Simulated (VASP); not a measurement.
# Cd: surface energy and work function by face, part 3 of 4

Aim: compare the low-index faces of Cd at one level of theory.

VASP 6.6.1; r2SCAN; plane waves and PAW (Cd).

So far. Step 3 (The bulk reference, job self-consistent run, k-mesh …): The run ends at a pressure of 0.46 GPa. Step 4 (Surface relaxation, 8 atoms): The run ended after 4 ionic steps, 0.002 eV below its first step, once the forces on the free atoms met EDIFFG = -0.03.

## (5) Vacuum level and density of states, 8 atoms, face Cd(0001)

A static run writes the electrostatic potential without exchange and correlation (LVHAR), which is flat in the vacuum and gives the level to count from. The dipole correction cancels the field that unlike faces would set up across the vacuum.

INCAR reads:

```
SYSTEM = Cd
PREC = Normal
ENCUT = 320
EDIFF = 1E-06
NELM = 120
ISMEAR = 1
SIGMA = 0.15
LREAL = .FALSE.
ALGO = Normal
METAGGA = R2SCAN
LASPH = .TRUE.
NBANDS = 59
LORBIT = 11
LWAVE = .FALSE.
LCHARG = .TRUE.
KPAR = 4
IDIPOL = 3
LDIPOL = .TRUE.
DIPOL = 0.5 0.5 0.5
LVHAR = .TRUE.
LVACPOTAV = .TRUE.
NEDOS = 1500
```

POSCAR reads:

```
Cd
1.0
    2.9590093216      0.0000000000      0.0000000000
    1.4795046608      2.5625772425      0.0000000000
    0.0000000000      0.0000000000     35.1472876063
Cd
8
Direct
    0.6666666700      0.6666666700      0.2135665254
    0.0000000000      0.0000000000      0.2950638580
    0.6666666700      0.6666666700      0.3767401899
    0.0000000000      0.0000000000      0.4587998917
    0.6666666700      0.6666666700      0.5412001083
    0.0000000000      0.0000000000      0.6232598101
    0.6666666700      0.6666666700      0.7049361420
    0.0000000000      0.0000000000      0.7864334746
```

KPOINTS reads:

```
Automatic mesh
0
Gamma
12 12 1
0 0 0
```

The projector-augmented-wave data sets are Cd (PBE family, release 64).

Launch:

```bash
> mpirun -np 4 vasp_std
```

Log:

```text
[... set-up lines as in an earlier step ...]
 entering main loop
       N       E                     dE             d eps       ncg     rms          rms(c)
DAV:   1     0.400012263879E+03    0.40001E+03   -0.39438E+04  2410   0.107E+03
DAV:   2    -0.170824624784E+03   -0.57084E+03   -0.55692E+03  2374   0.347E+02
DAV:   3    -0.189231691184E+03   -0.18407E+02   -0.18297E+02  2463   0.706E+01
DAV:   4    -0.189328559957E+03   -0.96869E-01   -0.96760E-01  2453   0.451E+00
DAV:   5    -0.189330273742E+03   -0.17138E-02   -0.17136E-02  2546   0.487E-01    0.921E+00
DAV:   6    -0.160547474414E+03    0.28783E+02   -0.21099E+01  2491   0.343E+01    0.135E+01
DAV:   7    -0.160511997828E+03    0.35477E-01   -0.36891E-01  2408   0.465E+00    0.115E+01
DAV:   8    -0.161309354159E+03   -0.79736E+00   -0.32920E+00  2423   0.198E+01    0.786E+00
DAV:   9    -0.160917045024E+03    0.39231E+00   -0.12606E+01  2399   0.181E+01    0.152E+00
DAV:  10    -0.160578706851E+03    0.33834E+00   -0.16686E+00  2434   0.885E+00    0.136E+00
DAV:  11    -0.160589125387E+03   -0.10419E-01   -0.12101E-01  2453   0.239E+00    0.123E+00
DAV:  12    -0.160590943303E+03   -0.18179E-02   -0.38366E-03  2424   0.507E-01    0.118E+00
DAV:  13    -0.160590413527E+03    0.52978E-03   -0.11977E-04  2491   0.868E-02    0.116E+00
DAV:  14    -0.160578815453E+03    0.11598E-01   -0.22582E-02  2418   0.137E+00    0.635E-01
DAV:  15    -0.160584881675E+03   -0.60662E-02   -0.13076E-01  2407   0.362E+00    0.109E+00
DAV:  16    -0.160576263035E+03    0.86186E-02   -0.39072E-02  2459   0.158E+00    0.422E-01
DAV:  17    -0.160577000548E+03   -0.73751E-03   -0.18443E-03  2359   0.325E-01    0.353E-01
DAV:  18    -0.160576392108E+03    0.60844E-03   -0.64022E-04  2467   0.290E-01    0.272E-01
DAV:  19    -0.160575837827E+03    0.55428E-03   -0.48053E-03  2429   0.525E-01    0.163E-01
DAV:  20    -0.160575919942E+03   -0.82115E-04   -0.54844E-04  2405   0.192E-01    0.156E-01
DAV:  21    -0.160575915047E+03    0.48947E-05   -0.91048E-06  2277   0.149E-02    0.155E-01
DAV:  22    -0.160575915656E+03   -0.60843E-06   -0.26515E-07  1373   0.378E-03
 -----------------------------------------------------------------------------
|                                                                             |
|           W    W    AA    RRRRR   N    N  II  N    N   GGGG   !!!           |
|           W    W   A  A   R    R  NN   N  II  NN   N  G    G  !!!           |
|           W    W  A    A  R    R  N N  N  II  N N  N  G       !!!           |
|           W WW W  AAAAAA  RRRRR   N  N N  II  N  N N  G  GGG   !            |
|           WW  WW  A    A  R   R   N   NN  II  N   NN  G    G                |
|           W    W  A    A  R    R  N    N  II  N    N   GGGG   !!!           |
|                                                                             |
|     Did not find any points to average over, which means that no vacuum     |
|     field-free region was found. Please increase the size of  your cell     |
|     in the dimension of the dipole correction to obtain accurate            |
|     workfunction values.                                                    |
|                                                                             |
 -----------------------------------------------------------------------------

   1 F= -.16057592E+03 E0= -.16057675E+03  d E =0.251536E-02
```

The job ended after 83 s (4 MPI ranks of Intel Xeon 6975P-C (Granite Rapids), shared host; peak memory 0.91 GiB; 4.6 min of CPU time).

OUTCAR, selected parts (step 5):

```text
   NELECT =      96.0000    total number of electrons

 dipolmoment           0.000000      0.000000     -0.000052 electrons x Angstroem

 E-fermi :   0.6319

 k-point     1 :       0.0000    0.0000    0.0000
  band No.  band energies     occupation
    ...
     47      -4.6907      2.00000
     48      -3.6579      2.00000
     49      -2.1352      2.00000
     50      -0.8814      2.00000
     51       0.5793      1.55563
     52       2.0463     -0.00000
     53       3.4226     -0.00000
     54       4.3874      0.00000
     55       4.4820      0.00000
     56       5.7908      0.00000
    ...

  Total       -0.3972845     -0.3972845      0.1088942      0.0000000      0.0000000      0.0000000
  in kB       -2.3883454     -2.3883454      0.6546363      0.0000000      0.0000000      0.0000000
  external PRESSURE =      -1.3740181 kB  Pullay stress =       0.0000000 kB

 POSITION                                       TOTAL-FORCE (eV/Angst)
 -----------------------------------------------------------------------------------
      2.95901      1.70838      7.50628        -0.000000      0.000000     -0.005672
      0.00000      0.00000     10.37069         0.000000      0.000000     -0.007908
      2.95901      1.70838     13.24140        -0.000000     -0.000000     -0.029585
      0.00000      0.00000     16.12557         0.000000     -0.000000     -0.012295
      2.95901      1.70838     19.02172        -0.000000      0.000000      0.012295
      0.00000      0.00000     21.90589         0.000000     -0.000000      0.029585
      2.95901      1.70838     24.77659        -0.000000     -0.000000      0.007908
      0.00000      0.00000     27.64100         0.000000     -0.000000      0.005672
 -----------------------------------------------------------------------------------
    total drift:                               -0.000019     -0.000011     -0.005351

  FREE ENERGIE OF THE ION-ELECTRON SYSTEM (eV)
  ---------------------------------------------------
  free  energy   TOTEN  =      -160.5759156557 eV

  energy  without entropy=     -160.5784310130  energy(sigma->0) =     -160.57675411

 vacuum level on the upper side and lower side of the slab         4.449         4.450

[... 8 parts as in an earlier step ...]

[... 9 further parts left out ...]
```

This step gave:

* electronic cycles: 22
* energy at zero smearing: -160.5768 eV
* Fermi energy: 0.6319 eV
* dipole moment: 0, 0, -5.20e-5 e·Å
* vacuum levels: 4.461, 4.462 eV
* work functions of the upper and lower face: 3.829, 3.830 eV

The planar average of the electrostatic potential oscillates, so the rows of the table below give means over windows of 2.86 Å about each position, cut where the curve ends. Its maxima inside the range that stand out by 2 % of the span (Å: eV): 8.9: 1.23, 11.8: 1.19, 14.7: 1.18, 17.6: 1.19, 20.4: 1.18, 23.4: 1.19, 26.3: 1.23. Its minima: 7.5: -6.57, 10.3: -6.83, 13.3: -6.86, 16.1: -6.96, 19.0: -6.96, 21.9: -6.86, 24.8: -6.83, 27.7: -6.57.

Zero at the Fermi level. Table of planar average of the electrostatic potential by height; means over each step:

```tsv
height (Å)	planar average of the electrostatic potential (eV)
1.43	3.83
4.29	3.75
7.15	-2.45
10.01	-2.99
12.87	-3.03
15.73	-3.09
18.59	-3.08
21.45	-3.02
24.31	-3.00
27.17	-2.83
30.03	3.20
32.89	3.83
```

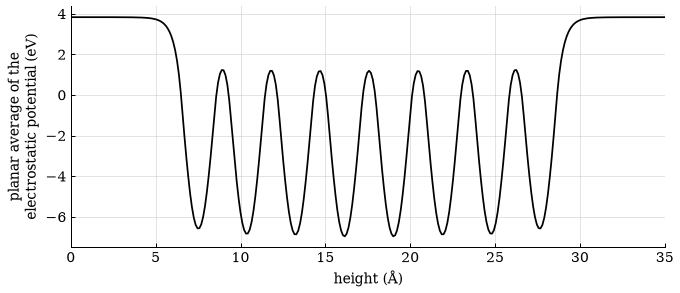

Planar average of the electrostatic potential, plotted against height.

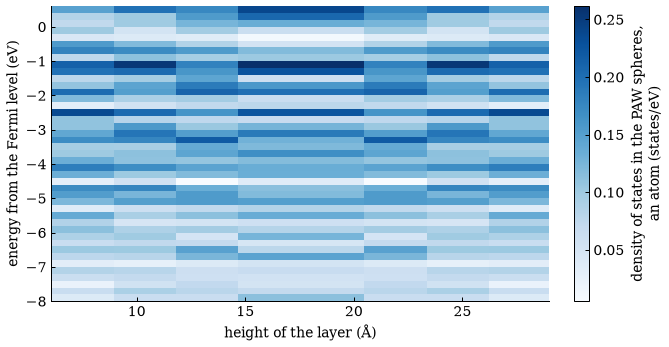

Density of states in the PAW spheres, an atom over height of the layer and energy from the Fermi level.

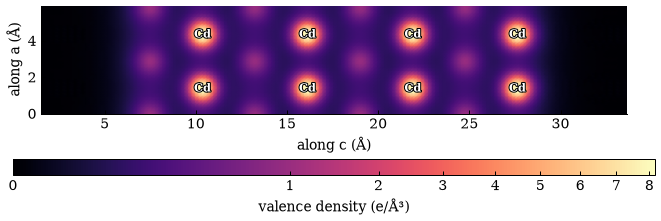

Valence density in the ca plane at fractional y = 0.000, with atoms of Cd within 0.2 Å of it. It is the smooth field of the valence electrons, not physical close to the nuclei. The map starts off the cell's origin, so that atoms lie inside it. The colour scale is stretched toward low values. The far vacuum is left out of the map.

The map of layer states is cut here 0.5 eV above the Fermi level, so it leaves out the states above that.

The vacuum level lies 3.83 eV above the Fermi level at the upper face; both faces agree, as the slab has next to no dipole.

The program found no field-free point at its default tolerance, and its printed vacuum level lies off the flat part of the planar average, by -0.01 eV at the upper face; the levels here are read from the flat part.

On this mesh the fine structure of the density of states is sampling noise, and high empty states may be cut by the number of bands.

## (6) Surface relaxation, 12 atoms

System of this step: Cd(10-10). The cell holds 12 atoms: 12 Cd. Its edges and angles: a = 2.959 Å, b = 5.756 Å, c = 28.667 Å, α = 90.0°, β = 90.0°, γ = 90.0°. It derives from Cd. 12 layers of hcp Cd, cut at this functional's lattice. Vacuum lies along c.

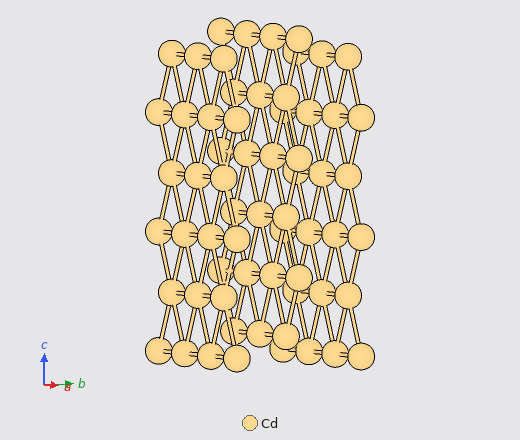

The cell of this step (cadmium orange). 3×1×1 cells are drawn. Some periodic images of atoms are drawn too.

INCAR reads:

```
SYSTEM = Cd
PREC = Normal
ENCUT = 320
EDIFF = 1E-05
NELM = 120
ISMEAR = 1
SIGMA = 0.15
LREAL = .FALSE.
ALGO = Normal
METAGGA = R2SCAN
LASPH = .TRUE.
NBANDS = 89
LORBIT = 11
LWAVE = .FALSE.
LCHARG = .FALSE.
KPAR = 4
IBRION = 2
NSW = 40
ISIF = 2
EDIFFG = -0.03
POTIM = 0.4
MAXMIX = 40
```

POSCAR reads:

```
Cd
1.0
    2.9590093216      0.0000000000      0.0000000000
    0.0000000000      5.7563678875      0.0000000000
    0.0000000000      0.0000000000     28.6670786269
Cd
12
Direct
    0.0000000000      0.0000000000      0.2616241500
    0.5000000000      0.0000000000      0.3510150900
    0.5000000000      0.5000000000      0.2914211300
    0.0000000000      0.0000000000      0.4404060400
    0.0000000000      0.5000000000      0.3808120700
    0.5000000000      0.0000000000      0.5297969800
    0.5000000000      0.5000000000      0.4702030200
    0.0000000000      0.0000000000      0.6191879300
    0.0000000000      0.5000000000      0.5595939600
    0.5000000000      0.0000000000      0.7085788700
    0.5000000000      0.5000000000      0.6489849100
    0.0000000000      0.5000000000      0.7383758500
```

KPOINTS reads:

```
Automatic mesh
0
Gamma
10 5 1
0 0 0
```

Launch:

```bash
> mpirun -np 4 vasp_std
```

Log:

```text
[banner, memory and clock lines left out]
running    4 mpi-ranks, on    1 nodes
[...]
[... a notice as in an earlier step ...]

 LDA part: xc-table for (None), standard interpolation
 POSCAR, INCAR and KPOINTS ok, starting setup
[...]
entering main loop
       N       E                     dE             d eps       ncg     rms          rms(c)
DAV:   1     0.557078952558E+03    0.55708E+03   -0.57598E+04  3628   0.102E+03
DAV:   2    -0.255316771025E+03   -0.81240E+03   -0.79322E+03  3392   0.332E+02
DAV:   3    -0.282762838833E+03   -0.27446E+02   -0.27187E+02  3590   0.673E+01
DAV:   4    -0.282929651731E+03   -0.16681E+00   -0.16654E+00  3488   0.451E+00
[...]
DAV:  14    -0.239737120395E+03   -0.38066E-04   -0.24366E-04  3374   0.132E-01    0.367E-02
DAV:  15    -0.239737159188E+03   -0.38793E-04   -0.12390E-04  3318   0.599E-02    0.259E-02
DAV:  16    -0.239737151624E+03    0.75637E-05   -0.82268E-06  2123   0.232E-02
   1 F= -.23973715E+03 E0= -.23973736E+03  d E =-.239737E+03
[... from here on, the cycles between the ionic steps are left out ...]
   2 F= -.23975459E+03 E0= -.23975464E+03  d E =-.174391E-01
   3 F= -.23979800E+03 E0= -.23979755E+03  d E =-.608534E-01
   4 F= -.23984012E+03 E0= -.23983916E+03  d E =-.102966E+00
   5 F= -.23986583E+03 E0= -.23986502E+03  d E =-.257139E-01
   6 F= -.23991645E+03 E0= -.23991611E+03  d E =-.763305E-01
   7 F= -.23991050E+03 E0= -.23991055E+03  d E =-.703848E-01
   8 F= -.23993388E+03 E0= -.23993385E+03  d E =-.937605E-01
   9 F= -.23995327E+03 E0= -.23995335E+03  d E =-.193895E-01
  10 F= -.24000163E+03 E0= -.24000182E+03  d E =-.677523E-01
  11 F= -.24007410E+03 E0= -.24007349E+03  d E =-.140217E+00
  12 F= -.24008341E+03 E0= -.24008406E+03  d E =-.149530E+00
  13 F= -.24009143E+03 E0= -.24009102E+03  d E =-.157556E+00
  14 F= -.24009181E+03 E0= -.24009155E+03  d E =-.157935E+00
[...]
hard stop encountered!  aborting job ...
[...]
|     The electronic self-consistency was not achieved in the given           |
[...]
soft stop encountered!  aborting job ...
  15 F= -.24005976E+03 E0= -.24005948E+03  d E =-.831858E-03
 deleting file STOPCAR
```

Wall time 25 min (4 MPI ranks); peak memory 1.6 GiB.

Step by step:

```tsv
step	energy less that of the first step (eV)	largest force (eV/Å)
1	0.0000	0.4027
2	-0.0174	0.3792
3	-0.0609	0.2891
4	-0.1030	0.3767
5	-0.1287	0.3090
6	-0.1793	0.3042
7	-0.1733	0.8153
8	-0.1967	0.5401
9	-0.2161	0.5143
10	-0.2645	0.4527
11	-0.3369	0.3395
12	-0.3463	0.1668
13	-0.3543	0.2343
14	-0.3547	0.2284
```

The atoms that moved most (Å):

```tsv
atom	dx	dy	dz	length
Cd3	0.000	0.000	-0.728	0.728
Cd10	0.000	0.000	0.728	0.728
Cd8	0.000	0.000	0.467	0.467
Cd5	0.000	0.000	-0.467	0.467
Cd6	0.000	0.000	0.307	0.307
Cd7	0.000	0.000	-0.307	0.307
Cd4	0.000	0.000	0.291	0.291
Cd9	0.000	0.000	-0.291	0.291
```

Final coordinates:

```cif
data_structure
_symmetry_space_group_name_H-M 'P 1'
_symmetry_Int_Tables_number 1
_cell_length_a 2.9590
_cell_length_b 5.7564
_cell_length_c 28.6671
_cell_angle_alpha 90.000
_cell_angle_beta 90.000
_cell_angle_gamma 90.000
_cell_volume 488.29
loop_
_atom_site_label
_atom_site_type_symbol
_atom_site_fract_x
_atom_site_fract_y
_atom_site_fract_z
_atom_site_occupancy
Cd1 Cd 0.00000 0.00000 0.26940 1
Cd2 Cd 0.50000 0.00000 0.36106 1
Cd3 Cd 0.50000 0.50000 0.26602 1
Cd4 Cd 0.00000 0.00000 0.45057 1
Cd5 Cd 0.00000 0.50000 0.36452 1
Cd6 Cd 0.50000 0.00000 0.54050 1
Cd7 Cd 0.50000 0.50000 0.45950 1
Cd8 Cd 0.00000 0.00000 0.63548 1
Cd9 Cd 0.00000 0.50000 0.54943 1
Cd10 Cd 0.50000 0.00000 0.73398 1
Cd11 Cd 0.50000 0.50000 0.63894 1
Cd12 Cd 0.00000 0.50000 0.73060 1
```

The stop cut the electronic loop of the last step short, so that step is set aside; the step before it may be unsound too where the loop had begun to diverge.

The run met its time limit with a largest force of 0.23 eV/Å at its last finished step, so it is continued.

(Continued in part 4 of 4.)

[Lines on the potential files, build, host, timing and source positions are cut from VASP's logs without a mark.]

[Logs are printed without paths, hosts, clocks, repeated set-up lines and the standing remarks that a program may print on its own settings, such as how far it seeks lower states.]

[Hosts, paths, dates, database ids (printed as entryN), source tags and the programs' standing remarks are cut or masked in the printed files.]

[Runs that stopped without an error message from VASP are left out.]

[In band tables of VASP the shares of atoms and orbitals are scaled to a sum of 1 inside the atoms' spheres.]
